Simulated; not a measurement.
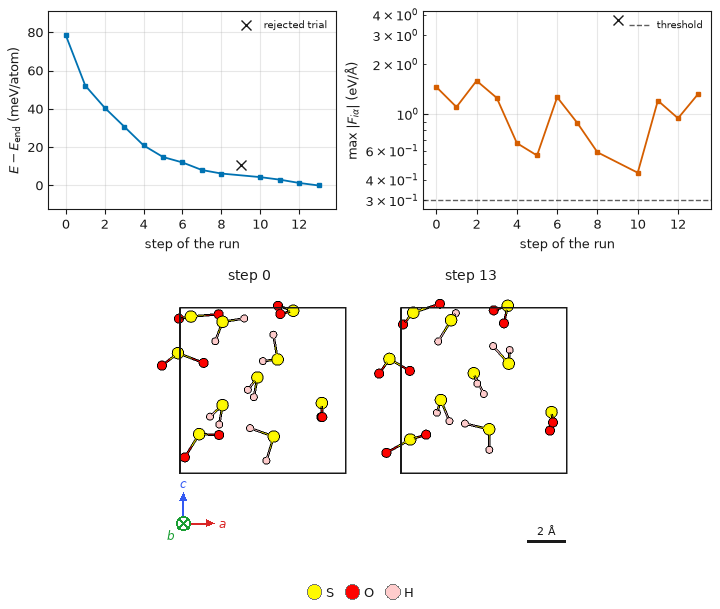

First and last geometry of a relaxation of an amorphous cell of composition HSO, with the history of the run. Style: ball-and-stick. Shown: the cell of the calculation, along the b axis.

The cell holds 5 SO2 + 5 SH2. The run prepares the start of a later molecular dynamics calculation, from a guessed geometry.

Level of theory: DFT PBE-D3(BJ), scalar-relativistic, plane waves, PAW.

Input file:
```yaml
crystal:
  lattice:
    - [8.75034, 0.0, 0.0]
    - [0.0, 8.75034, 0.0]
    - [0.0, 0.0, 8.75034]
  atoms:
    - { symbol: S, position: [0.0658318, 0.3915165, 0.9458095] }
    - { symbol: O, position: [0.2335301, 0.37866, 0.9596799] }
    - { symbol: O, position: [-0.0058515, 0.5437593, 0.9330035] }
    - { symbol: S, position: [0.68259, 0.6035234, 0.9809733] }
    - { symbol: O, position: [0.5911891, 0.742251, 1.0106536] }
    - { symbol: O, position: [0.605326, 0.4547815, 0.9613138] }
    - { symbol: S, position: [-0.0121702, 0.8430463, 0.725362] }
    - { symbol: O, position: [-0.1087462, 0.7268087, 0.6502467] }
    - { symbol: O, position: [0.1428801, 0.874104, 0.6664112] }
    - { symbol: S, position: [0.8552825, 0.2052205, 0.4244606] }
    - { symbol: O, position: [0.8528721, 0.3513044, 0.3399972] }
    - { symbol: O, position: [0.8578639, 0.0593318, 0.3396654] }
    - { symbol: S, position: [0.1158482, 0.8475967, 0.2369337] }
    - { symbol: O, position: [0.0295973, 0.8860557, 0.0970692] }
    - { symbol: O, position: [0.2355386, 0.7287409, 0.2316545] }
    - { symbol: S, position: [0.5890274, 0.0788307, 0.6867407] }
    - { symbol: H, position: [0.5000366, 0.2030293, 0.677387] }
    - { symbol: H, position: [0.5629142, 0.0604335, 0.8364463] }
    - { symbol: S, position: [0.2566174, 0.352689, 0.4118586] }
    - { symbol: H, position: [0.1812258, 0.4662935, 0.3422723] }
    - { symbol: H, position: [0.2368411, 0.255938, 0.2948959] }
    - { symbol: S, position: [0.4667114, 0.7585516, 0.5785433] }
    - { symbol: H, position: [0.4455434, 0.8530287, 0.4599764] }
    - { symbol: H, position: [0.4093703, 0.6377636, 0.5040155] }
    - { symbol: S, position: [0.2568151, 0.053888, 0.9139744] }
    - { symbol: H, position: [0.3876701, 0.1305953, 0.9345921] }
    - { symbol: H, position: [0.21287, 0.1425067, 0.7971511] }
    - { symbol: S, position: [0.5653247, 0.9755243, 0.2225519] }
    - { symbol: H, position: [0.5209482, 0.960524, 0.0768198] }
    - { symbol: H, position: [0.4224367, 0.9966705, 0.2732273] }
basis:
  ecutwfc: 420.0
kpoints:
  mp_grid: { grid: [1, 1, 1] }
hamiltonian:
  xc: pbe
  dispersion: d3bj
scf:
  occupations: { method: fermi_dirac, width: 0.05 }
  lower_state_search: "off"
relax:
  f_tol: 0.3
  max_steps: 15
  adjacent_minimum: "off"
```

Launched with:
```bash
dft run input.yaml --threads 1 --pin off --max-ram 3072MiB --backend cpu --events-out ev --progress --plain --runs-dir out
```

Q: Did the run converge, and what did it change?

A: The relaxation stopped without meeting its thresholds, so the last structure isn't shown to be converged. The largest move is that of H17, 1.50 Å roughly along [2 0 1]. By element the largest moves are H 1.50 Å, O 1.24 Å, S 1.07 Å. The cell doesn't change. Near-neighbour distances that change, for instance: S16–H17 1.339 → 1.378 Å, S25–H26 1.339 → 1.368 Å, S4–O5 1.477 → 1.453 Å, S19–H20 1.339 → 1.358 Å. Bond angles that change, for instance: O11–S10–O12 119.8° → 116.4°, O8–S7–O9 119.8° → 116.8°. After 12 accepted moves (13 points after the start) the energy has fallen by 78.4 meV per atom. Largest force component: 1.5 eV/Å at the start, 1.3 eV/Å at the end. The line search rejected the trial step at point 9 of the run, counted from 0. Cost: 60 s on 1 thread of Arm Neoverse V2 (shared host), peak memory 0.54 GiB.

```tsv
step	E − E(0), meV/atom	largest force component, eV/Å	note
0	0.00	1.4607	
1	-26.25	1.1039	
2	-37.81	1.5924	
3	-47.62	1.2543	
4	-57.47	0.6675	
5	-63.53	0.5617	
6	-66.37	1.2659	
7	-70.33	0.8845	
8	-72.16	0.5873	
9	-67.50	3.6948	rejected
10	-74.03	0.4418	
11	-75.35	1.2076	
12	-77.07	0.9436	
13	-78.39	1.3251
```
